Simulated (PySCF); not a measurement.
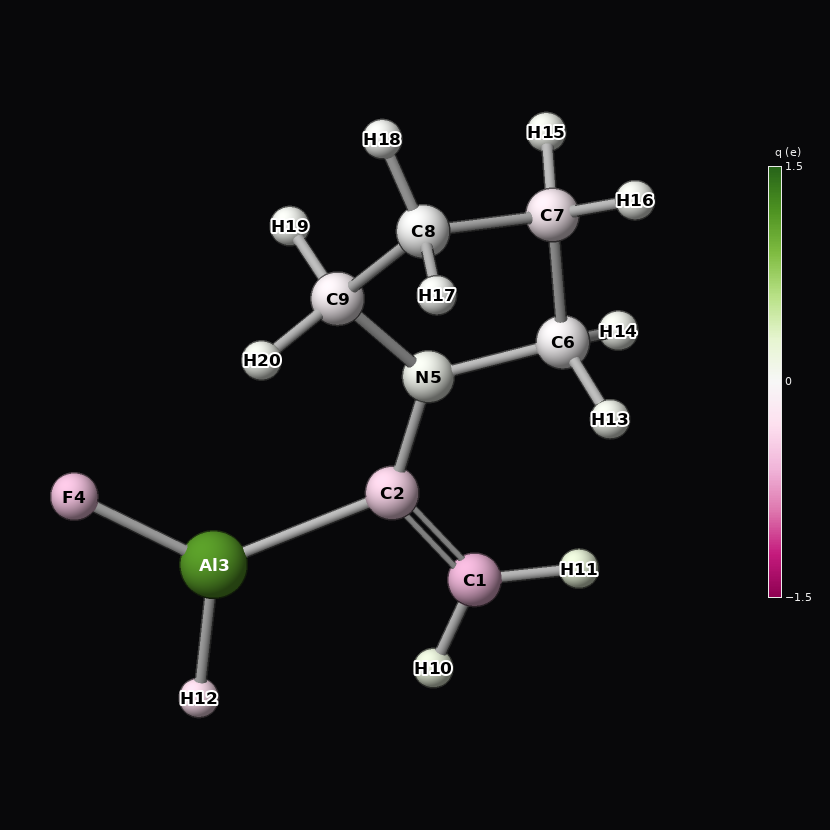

Atoms are coloured by their ESP-fitted charges. Computed geometry: GFN2-xTB optimisation. No frequency run is at hand to confirm it as a minimum. Properties computed with PBE0/pcSseg-1, gas phase (PySCF 2.14.0).

List the ESP-fitted charges.

| atom | value (e) |
| --- | --- |
| C1 | −0.58 |
| C2 | −0.37 |
| Al3 | 1.12 |
| F4 | −0.50 |
| N5 | 0.07 |
| C6 | −0.03 |
| C7 | −0.15 |
| C8 | 0.01 |
| C9 | −0.08 |
| H10 | 0.18 |
| H11 | 0.22 |
| H12 | −0.32 |
| H13 | 0.08 |
| H14 | 0.06 |
| H15 | 0.07 |
| H16 | 0.05 |
| H17 | 0.03 |
| H18 | 0.03 |
| H19 | 0.04 |
| H20 | 0.07 |

The geometry is semi-empirical. Around Al such bond lengths and angles can be off by a tenth of an ångström or more and by several degrees, and values that hang on the shape move with them.

Time and hardware: the PBE0/pcSseg-1 NMR shielding run behind this (20 atoms in its input) needed 97 s of wall time on one thread of AMD EPYC, with a peak memory of 1 GiB. The host was shared with other jobs.
